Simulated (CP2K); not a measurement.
# NH2 (SMILES [NH2]) at UPBE/TZV2P-MOLOPT-PBE-GTH (core potential)

What is the vertical doublet–quartet gap of NH2 at UPBE/TZV2P-MOLOPT-PBE-GTH (core potential)? 

The calculation is run with CP2K 2026.2.

3 further runs of the same task are left out: 3 set aside as unsound or not needed.

### Step 1. The system as given

The species is NH2 (3 atoms), meant as a doublet with charge 0. As SMILES, `[NH2]`. The shape is that of a PBE0-D4/def2-TZVP optimisation.

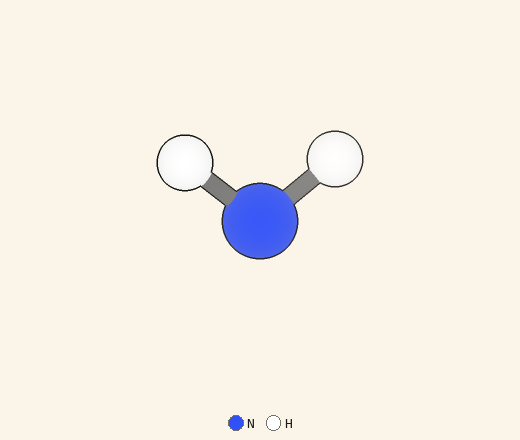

The structure, seen from a chosen angle (nitrogen blue, hydrogen white).

### Step 2. The energy at UPBE/TZV2P-MOLOPT-PBE-GTH (core potential)

gas.inp

```
&FORCE_EVAL
 METHOD QUICKSTEP
 &DFT
  BASIS_SET_FILE_NAME BASIS_MOLOPT_UZH
  POTENTIAL_FILE_NAME POTENTIAL_UZH
  CHARGE 0
  MULTIPLICITY 2
  UNRESTRICTED_KOHN_SHAM T
  &QS
   METHOD GPW
   EPS_DEFAULT 1.0E-10
  &END QS
  &MGRID
   CUTOFF 400
   REL_CUTOFF 50
   NGRIDS 4
  &END MGRID
  &POISSON
   PERIODIC NONE
   POISSON_SOLVER MULTIPOLE
  &END POISSON
  &SCF
   SCF_GUESS ATOMIC
   EPS_SCF 1.0E-05
   MAX_SCF 40
   &OT ON
    MINIMIZER DIIS
    PRECONDITIONER FULL_ALL
   &END OT
   &OUTER_SCF
    EPS_SCF 1.0E-05
    MAX_SCF 2
   &END OUTER_SCF
  &END SCF
  &XC
   &XC_FUNCTIONAL PBE
   &END XC_FUNCTIONAL
  &END XC
  &PRINT
   &MOMENTS
    PERIODIC F
    REFERENCE COM
    MAX_MOMENT 1
   &END MOMENTS
   &MO_CUBES
    NLUMO 2
    NHOMO -1
    WRITE_CUBE F
   &END MO_CUBES
   &HIRSHFELD OFF
   &END HIRSHFELD
  &END PRINT
 &END DFT
 &SUBSYS
  &CELL
   ABC [angstrom] 7.8 8.4 7.5
   PERIODIC NONE
  &END CELL
  &COORD
   UNIT bohr
   N      0.6370078    -0.3779641     0.3140347
   H      0.2470817     1.5229681     0.3012790
   H     -0.8840895    -1.1449851    -0.6152948
  &END COORD
  &TOPOLOGY
   &CENTER_COORDINATES
   &END CENTER_COORDINATES
  &END TOPOLOGY
  &KIND N
   BASIS_SET TZV2P-MOLOPT-PBE-GTH-q5
   POTENTIAL GTH-PBE-q5
  &END KIND
  &KIND H
   BASIS_SET TZV2P-MOLOPT-PBE-GTH-q1
   POTENTIAL GTH-PBE-q1
  &END KIND
 &END SUBSYS
&END FORCE_EVAL
&GLOBAL
 PROJECT_NAME gas
 RUN_TYPE ENERGY
 PRINT_LEVEL MEDIUM
&END GLOBAL
```

Run with:

```bash
OMP_NUM_THREADS=1 cp2k.psmp -i gas.inp > gas.out 2>&1
```

Log:

```text
CP2K| version string:                                       CP2K version 2026.2
[...]
 GLOBAL| Method name                                                        CP2K
[...]
 GLOBAL| Run type                                                         ENERGY
[...]
 DFT| Spin unrestricted (spin-polarized) Kohn-Sham calculation               UKS
 DFT| Multiplicity                                                             2
[...]
 DFT| Charge                                                                   0
[...]
 FUNCTIONAL| PBE:
 QS| Method:                                                                 GPW
[...]
 QS| Density cutoff [a.u.]:                                                200.0
[...]
 QS| Relative density cutoff [a.u.]:                                        25.0
[...]
                             - Atoms:                                          3
[...]
                             - Spherical basis functions:                     57
[...]
 Number of electrons:                                                          4
[...]
     1 OT DIIS     0.15E+00    0.9     0.06265850       -10.8007658220 -1.08E+01
[...]
    11 OT DIIS     0.15E+00    0.9     0.00000906       -11.0635215687 -1.73E-08
  *** SCF run converged in    11 steps ***
[...]
  Overlap energy of the core charge distribution:               0.00000012152850
  Self energy of the core charge distribution:                -27.66011754397769
  Core Hamiltonian energy:                                      8.19016910744883
  Hartree energy:                                              11.59901832901071
  Exchange-correlation energy:                                 -3.19259158271595
  Total energy:                                               -11.06352156870559
[...]
                     Mulliken Population Analysis
 #  Atom  Element  Kind  Atomic population (alpha,beta) Net charge  Spin moment
       1     N        1         3.036558     2.061058    -0.097616     0.975499
       2     H        2         0.481856     0.469589     0.048555     0.012267
       3     H        2         0.481586     0.469352     0.049061     0.012234
 # Total charge and spin        4.000000     3.000000     0.000000     1.000000
[...]
  Dipole moment [Debye]
    X= -0.1380863E+01 Y=  0.8193817E+00 Z= -0.6818030E+00  Total=      1.7444264
[...]
 WARNING : did not converge in ot_eigensolver
 number of iterations          299  exceeded maximum
 current gradient / target gradient   6.0457657178238989E-004  /    1.0000000000000001E-005
[...]
 WARNING : did not converge in ot_eigensolver
 number of iterations          299  exceeded maximum
 current gradient / target gradient   1.1494668036345947E-003  /    1.0000000000000001E-005
[...]
 HOMO - LUMO gap [eV] :    2.983808
 ENERGY| Total FORCE_EVAL ( QS ) energy [hartree]            -11.063521568705594
[...]
```

Run time: 13 s. Hardware: 1 thread of Arm Neoverse V2, shared host; peak memory 0.59 GiB.

### Step 3. The quartet, same level

qs.inp

```
&FORCE_EVAL
  METHOD Quickstep
  &DFT
    BASIS_SET_FILE_NAME BASIS_MOLOPT_UZH
    POTENTIAL_FILE_NAME POTENTIAL_UZH
    MULTIPLICITY 4
    LSD T
    # Quickstep
    &QS
      METHOD GPW
      EPS_DEFAULT 1.0E-10
    &END
    # real-space grids
    &MGRID
      CUTOFF 400
      REL_CUTOFF 50
      NGRIDS 4
    &END
    &POISSON
      PERIODIC NONE
      POISSON_SOLVER MULTIPOLE
    &END
    # self-consistent field
    &SCF
      SCF_GUESS ATOMIC
      EPS_SCF 1.0E-05
      MAX_SCF 40
      &OT
        MINIMIZER DIIS
        PRECONDITIONER FULL_ALL
      &END
      &OUTER_SCF
        EPS_SCF 1.0E-05
        MAX_SCF 2
      &END
    &END
    &XC
      &XC_FUNCTIONAL PBE
      &END
    &END
    # extra output
    &PRINT
      &MOMENTS
        PERIODIC F
        REFERENCE COM
        MAX_MOMENT 1
      &END
      &MO_CUBES
        NLUMO 2
        NHOMO -1
        WRITE_CUBE F
      &END
      &HIRSHFELD OFF
      &END
    &END
  &END
  # structure
  &SUBSYS
    &CELL
      ABC 7.8 8.4 7.5
      PERIODIC NONE
    &END
    &COORD
      UNIT bohr
      N      0.6370078    -0.3779641     0.3140347
      H      0.2470817     1.5229681     0.3012790
      H     -0.8840895    -1.1449851    -0.6152948
    &END
    &TOPOLOGY
      &CENTER_COORDINATES
      &END
    &END
    &KIND N
      BASIS_SET TZV2P-MOLOPT-PBE-GTH-q5
      POTENTIAL GTH-PBE-q5
    &END
    &KIND H
      BASIS_SET TZV2P-MOLOPT-PBE-GTH-q1
      POTENTIAL GTH-PBE-q1
    &END
  &END
&END

&GLOBAL
  PROJECT_NAME qs
  RUN_TYPE ENERGY
  PRINT_LEVEL MEDIUM
&END
```

Run with:

```bash
OMP_NUM_THREADS=1 cp2k.psmp -i qs.inp > qs.out 2>&1
```

Log:

```text
CP2K| version string:                                       CP2K version 2026.2
[...]
 GLOBAL| Method name                                                        CP2K
[...]
 GLOBAL| Run type                                                         ENERGY
[...]
 DFT| Spin unrestricted (spin-polarized) Kohn-Sham calculation               UKS
 DFT| Multiplicity                                                             4
[...]
 DFT| Charge                                                                   0
[...]
 FUNCTIONAL| PBE:
 QS| Method:                                                                 GPW
[...]
 QS| Density cutoff [a.u.]:                                                200.0
[...]
 QS| Relative density cutoff [a.u.]:                                        25.0
[...]
                             - Atoms:                                          3
[...]
                             - Spherical basis functions:                     57
[...]
 Number of electrons:                                                          5
[...]
     1 OT DIIS     0.15E+00    0.9     0.06370471       -10.3954798611 -1.04E+01
[...]
    23 OT DIIS     0.15E+00    0.9     0.00000981       -10.7730297588 -3.98E-08
  *** SCF run converged in    23 steps ***
[...]
  Overlap energy of the core charge distribution:               0.00000012152850
  Self energy of the core charge distribution:                -27.66011754397769
  Core Hamiltonian energy:                                      8.27507740267942
  Hartree energy:                                              11.73948610542751
  Exchange-correlation energy:                                 -3.12747584441191
  Total energy:                                               -10.77302975875418
[...]
                     Mulliken Population Analysis
 #  Atom  Element  Kind  Atomic population (alpha,beta) Net charge  Spin moment
       1     N        1         2.318826     1.271431     1.409743     1.047396
       2     H        2         1.340241     0.364355    -0.704597     0.975886
       3     H        2         1.340933     0.364214    -0.705146     0.976719
 # Total charge and spin        5.000000     2.000000     0.000000     3.000000
[...]
  Dipole moment [Debye]
    X=  0.1208907E+01 Y= -0.7168974E+00 Z=  0.5968947E+00  Total=      1.5269843
[...]
 WARNING : did not converge in ot_eigensolver
 number of iterations          299  exceeded maximum
 current gradient / target gradient   3.6376221104843925E-004  /    1.0000000000000001E-005
[...]
 HOMO - LUMO gap [eV] :    4.739891
 ENERGY| Total FORCE_EVAL ( QS ) energy [hartree]            -10.773029758754175
[...]
```

Wall time 24 s (1 thread of Arm Neoverse V2, shared host); peak memory 0.59 GiB.

### Step 4. What came out

At UPBE/TZV2P-MOLOPT-PBE-GTH (core potential):

| quantity | value |
| --- | --- |
| doublet: total energy | -11.06352 Eh |
| doublet: dipole moment | 1.74 D |
| doublet: HOMO energy (highest over α and β) | -7.10 eV |
| doublet: LUMO energy (lowest over α and β) | -4.11 eV |
| doublet: ⟨S²⟩ | 0.753 |
| quartet: total energy | -10.77303 Eh |
| quartet: dipole moment | 1.53 D |
| quartet: HOMO energy (highest over α and β) | -0.87 eV |
| quartet: ⟨S²⟩ | 3.753 |
| vertical energy of the quartet above the doublet | 7.905 eV |

**Reading.** At this shape the quartet lies 7.90 eV (182 kcal/mol) above the doublet.
